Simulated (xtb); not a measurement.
# C2H9AsB2 (SMILES BCBC[AsH2]): GFN1-xTB

What is the vertical singlet–triplet gap of C2H9AsB2 at GFN1-xTB? 

The results are computed with xtb 6.7.1.

16 further runs of the same task are left out: 16 set aside as unsound or not needed.

## Step 1: The system as given

C2H9AsB2: 14 atoms, total charge 0, spin state singlet. As SMILES, `BCBC[AsH2]`. Geometry: a GFN2-xTB relaxation, a rough one for these elements and not checked as a minimum. This is one conformer, not always the lowest.

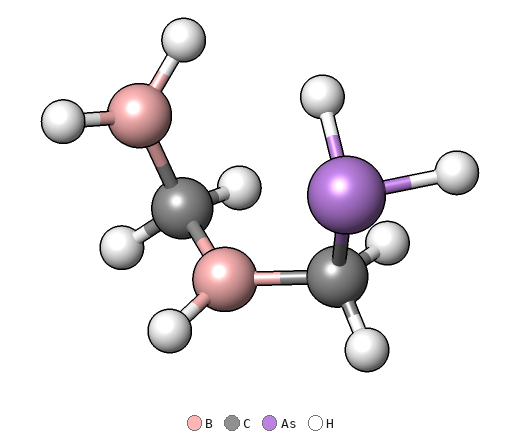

The structure, seen from a chosen angle (boron pink, carbon grey, arsenic purple, hydrogen white).

## Step 2: Energy and gradient at GFN1-xTB

Contents of coord:

```
$coord angs
    -0.1654800     1.7620500     0.9093400  B
     0.2211300     0.3688700     1.5009000  C
     0.9427800    -0.3985800     0.3233900  B
     0.1592000    -1.3755500    -0.5963900  C
    -0.2472500    -0.3709700    -2.2928000  As
    -1.2692000     1.9891600     0.5891400  H
     0.6529900     2.5844100     0.7592300  H
     0.9417400     0.4994500     2.3078600  H
    -0.6413200    -0.1792400     1.8761400  H
     2.0705300    -0.1660800     0.0909500  H
     0.7556100    -2.2318200    -0.9263800  H
    -0.7854400    -1.7453500    -0.1958200  H
    -1.2483100     0.5606600    -1.6753100  H
    -1.3869800    -1.2970200    -2.6702400  H
$end
```

Run with:

```
$ xtb coord --grad --json --gfn 1 --parallel 1 | tee run.log
```

Output:

```text
* xtb version 6.7.1
[...]
          :  # basis functions                  44          :
[...]
          :  # electrons                        28          :
[...]
          :  Hamiltonian                  GFN1-xTB          :
[...]
          :  net charge                          0          :
          :  unpaired electrons                  0          :
[...]
   *** convergence criteria satisfied after 11 iterations ***
[...]
         ::                     SUMMARY                     ::
         :::::::::::::::::::::::::::::::::::::::::::::::::::::
         :: total energy             -14.203686667287 Eh    ::
         :: gradient norm              0.023615136839 Eh/a0 ::
         :: HOMO-LUMO gap              3.769411234007 eV    ::
         ::.................................................::
         :: SCC energy               -14.366790682605 Eh    ::
         :: -> electrostatic           0.006429137855 Eh    ::
         :: repulsion energy           0.168444659216 Eh    ::
         :: dispersion energy         -0.005340643898 Eh    ::
         :: halogen bond corr.         0.000000000000 Eh    ::
         :: add. restraining           0.000000000000 Eh    ::
         :: total charge               0.000000000000 e     ::
         :::::::::::::::::::::::::::::::::::::::::::::::::::::
[...]
        14        2.0000           -0.4242953             -11.5457 (HOMO)
        15                         -0.2857720              -7.7763 (LUMO)
[...]
     #   Z sym  total        # sym  WBO       # sym  WBO       # sym  WBO
 ---------------------------------------------------------------------------
     1   5 B    3.171 --     2 C    1.057     7 H    0.971     6 H    0.964
                             3 B    0.118
     2   6 C    3.978 --     1 B    1.057     3 B    0.979     9 H    0.968
                             8 H    0.942
     3   5 B    3.273 --     4 C    1.085     2 C    0.979    10 H    0.956
                             1 B    0.118
     4   6 C    3.977 --     3 B    1.085    12 H    0.973    11 H    0.959
                             5 As   0.917
     5  33 As   3.008 --    14 H    0.986    13 H    0.983     4 C    0.917
     6   1 H    1.001 --     1 B    0.964
     7   1 H    0.997 --     1 B    0.971
     8   1 H    1.009 --     2 C    0.942
     9   1 H    1.008 --     2 C    0.968
[...]
          | TOTAL ENERGY              -14.203686667287 Eh   |
          | GRADIENT NORM               0.023615136839 Eh/α |
          | HOMO-LUMO GAP               3.769411234007 eV   |
           -------------------------------------------------
[...]
```

Standard error:

```text
normal termination of xtb
```

Wall time 0.034 s (1 thread of Intel Xeon Platinum 8488C (Sapphire Rapids), shared host).

## Step 3: The triplet

Contents of detailed.inp:

```
$chrg 0
$spin 2
$end
```

coord is that of step 2.

Run with:

```
$ xtb coord -I detailed.inp --gfn 1 --grad > out.txt 2> xtb.err
```

Output:

```text
* xtb version 6.7.1
[...]
          :  # basis functions                  44          :
[...]
          :  # electrons                        28          :
[...]
          :  Hamiltonian                  GFN1-xTB          :
[...]
          :  net charge                          0          :
          :  unpaired electrons                  2          :
[...]
   *** convergence criteria satisfied after 24 iterations ***
[...]
         ::                     SUMMARY                     ::
         :::::::::::::::::::::::::::::::::::::::::::::::::::::
         :: total energy             -14.051402954488 Eh    ::
         :: gradient norm              0.042783896219 Eh/a0 ::
         :: HOMO-LUMO gap              1.135220735287 eV    ::
         ::.................................................::
         :: SCC energy               -14.214506969806 Eh    ::
         :: -> electrostatic           0.005593733453 Eh    ::
         :: repulsion energy           0.168444659216 Eh    ::
         :: dispersion energy         -0.005340643898 Eh    ::
         :: halogen bond corr.         0.000000000000 Eh    ::
         :: add. restraining           0.000000000000 Eh    ::
         :: total charge               0.000000000000 e     ::
         :::::::::::::::::::::::::::::::::::::::::::::::::::::
[...]
        15        1.0000           -0.2716702              -7.3925 (HOMO)
        16                         -0.2299516              -6.2573 (LUMO)
[...]
     #   Z sym  total        # sym  WBO       # sym  WBO       # sym  WBO
 ---------------------------------------------------------------------------
     1   5 B    3.247 --     2 C    0.901     7 H    0.891     6 H    0.855
                             3 B    0.415
     2   6 C    3.809 --     9 H    0.954     8 H    0.952     1 B    0.901
                             3 B    0.865
     3   5 B    3.375 --     4 C    1.020    10 H    0.886     2 C    0.865
                             1 B    0.415     5 As   0.118
     4   6 C    3.874 --     3 B    1.020    11 H    0.959    12 H    0.953
                             5 As   0.839
     5  33 As   3.099 --    14 H    0.972    13 H    0.963     4 C    0.839
                             3 B    0.118
     6   1 H    0.918 --     1 B    0.855
     7   1 H    0.924 --     1 B    0.891
     8   1 H    1.013 --     2 C    0.952
[...]
          | TOTAL ENERGY              -14.051402954488 Eh   |
          | GRADIENT NORM               0.042783896219 Eh/α |
          | HOMO-LUMO GAP               1.135220735287 eV   |
           -------------------------------------------------
[...]
```

Standard error:

```text
normal termination of xtb
```

Run time: 0.042 s. Hardware: 1 thread of Intel Xeon Platinum 8488C (Sapphire Rapids), shared host.

## Step 4: Outcome

Level: GFN1-xTB.

| quantity | value |
| --- | --- |
| singlet: total energy | -14.20369 Eh |
| singlet: dipole moment | 1.48 D |
| singlet: HOMO energy | -11.55 eV |
| singlet: LUMO energy | -7.78 eV |
| singlet: HOMO–LUMO gap | 3.77 eV |
| singlet: dispersion energy | -14.02 kJ/mol |
| singlet: largest force on an atom | 0.631 eV/Å |
| triplet: total energy | -14.05140 Eh |
| triplet: dipole moment | 2.43 D |
| triplet: HOMO energy (partly filled) | -7.39 eV |
| triplet: LUMO energy | -6.26 eV |
| triplet: dispersion energy | -14.02 kJ/mol |
| triplet: largest force on an atom | 1.215 eV/Å |
| vertical energy of the triplet above the singlet | 4.144 eV |

What this shows: The method runs without spin polarisation, so open shells lack the exchange term that lowers high spin: such gaps come out too high and can have the wrong sign. The largest force (singlet) is 0.63 eV/Å: the shape isn't a stationary point for this species at this level. At this shape the triplet lies 4.14 eV (400 kJ/mol) above the singlet. Mulliken charges (singlet) run from -0.21 on C2 to +0.21 on B1. Mulliken charges (triplet) run from -0.11 on C4 to +0.11 on As5.
